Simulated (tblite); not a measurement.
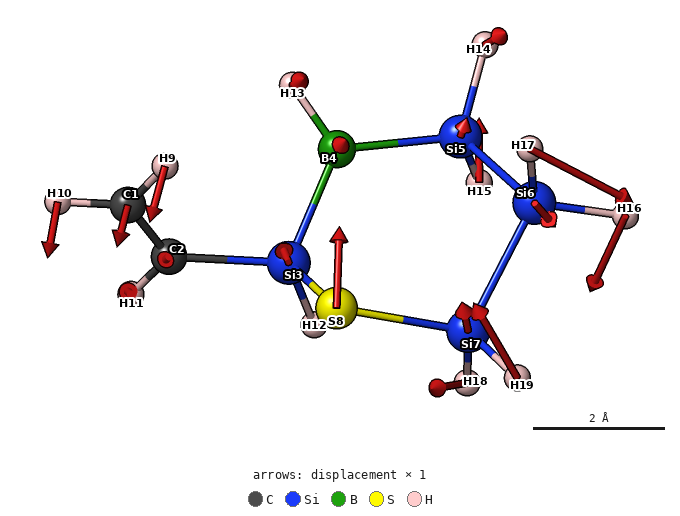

A relaxation of C2H11BSSi4. The starting structure is drawn; red arrows show the displacements, at their true length. The two geometries are superimposed by the best rigid fit.

Style: ball-and-stick. Shown at a tilt.

Theory: GFN2-xTB geometry optimisation, gas phase (tblite). 

Atoms of which element are displaced furthest, and by how much?

Hydrogen: up to 2.07 Å, against 1.31 Å for sulfur.

Describe the change and its energy.

After 226 geometry steps the energy has fallen by 0.800 eV. H17 moves most after the best rigid fit: 2.07 Å. By element the largest moves are H 2.07 Å, S 1.31 Å, Si 0.77 Å, C 0.69 Å, B 0.43 Å. Near-neighbour distances that change, for instance: B4–S8 3.362 → 2.090 Å, Si3–S8 2.163 → 2.304 Å, Si5–Si6 2.234 → 2.345 Å, Si6–Si7 2.237 → 2.318 Å. Bond angles that change, for instance: B4–Si3–S8 110.3° → 58.3°, C2–Si3–B4 110.0° → 128.1°, B4–Si3–H12 109.1° → 125.5°. Among other motions, torsion angles change about Si6–Si7 by about 60°, Si5–Si6 by about 55°, Si3–S8 by about 30°. The run took 3.1 s on 1 thread of Arm Neoverse V1 (shared host).
